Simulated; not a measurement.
# CH6OZn: the cost of one run

Program: an electronic-structure code. Level of theory: RHF/def2-SVP. These are calculated values, not measurements.

### 1 The starting structure

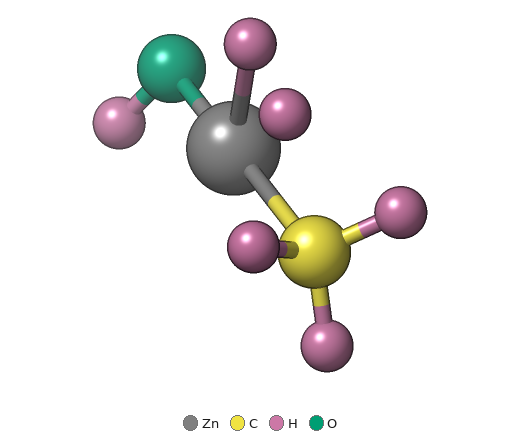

Start, viewed from a free direction; zinc grey, carbon yellow, hydrogen pink, oxygen teal.

Coordinates:

```xyz
9

Zn    0.0000    0.0000    0.0000
C     0.0000    0.0000    2.3300
H    -0.9996   -0.3092    2.7005
H     0.7676   -0.7111    2.7005
H     0.2320    1.0203    2.7005
O     0.0000    0.0000   -1.7900
H     0.2547   -0.9174   -2.1271
H    -1.3331    1.1713    0.5897
H    -1.0619    0.9331    1.5733
```

### 2 A restrained relaxation towards end A

Springs on the bonds that form and break draw the guess towards this end; the thresholds are loose.

Contents of input.yaml:

```yaml
crystal:
  periodic: [false, false, false]
  atoms:
    - { symbol: Zn, position_ang: [0.0, 0.0, 0.0] }
    - { symbol: C, position_ang: [0.0, 0.0, 2.33] }
    - { symbol: H, position_ang: [-0.9996, -0.3092, 2.7005] }
    - { symbol: H, position_ang: [0.7676, -0.7111, 2.7005] }
    - { symbol: H, position_ang: [0.232, 1.0203, 2.7005] }
    - { symbol: O, position_ang: [0.0, 0.0, -1.79] }
    - { symbol: H, position_ang: [0.2547, -0.9174, -2.1271] }
    - { symbol: H, position_ang: [-1.3331, 1.1713, 0.5897] }
    - { symbol: H, position_ang: [-1.0619, 0.9331, 1.5733] }
basis:
  gaussian: { orbitals: def2-SVP }
hamiltonian:
  xc: hf
relax:
  f_tol: 0.15
  max_steps: 25
  restrain:
    - { distance: [0, 7], at: 2.77, k: 30.0 }
    - { distance: [8, 1], at: 2.31, k: 30.0 }
    - { distance: [0, 1], at: 1.98, k: 30.0 }
    - { distance: [8, 7], at: 0.66, k: 30.0 }
```

Launch:

```
$ dft run input.yaml --threads 1 --pin off --max-ram 2048MiB --backend cpu --events-out ev --progress --plain --runs-dir out
```

Q: Estimate wall time and peak memory on 1 thread of Arm Neoverse V2, shared host.

About 16 s, with a peak of 0.16 GiB.
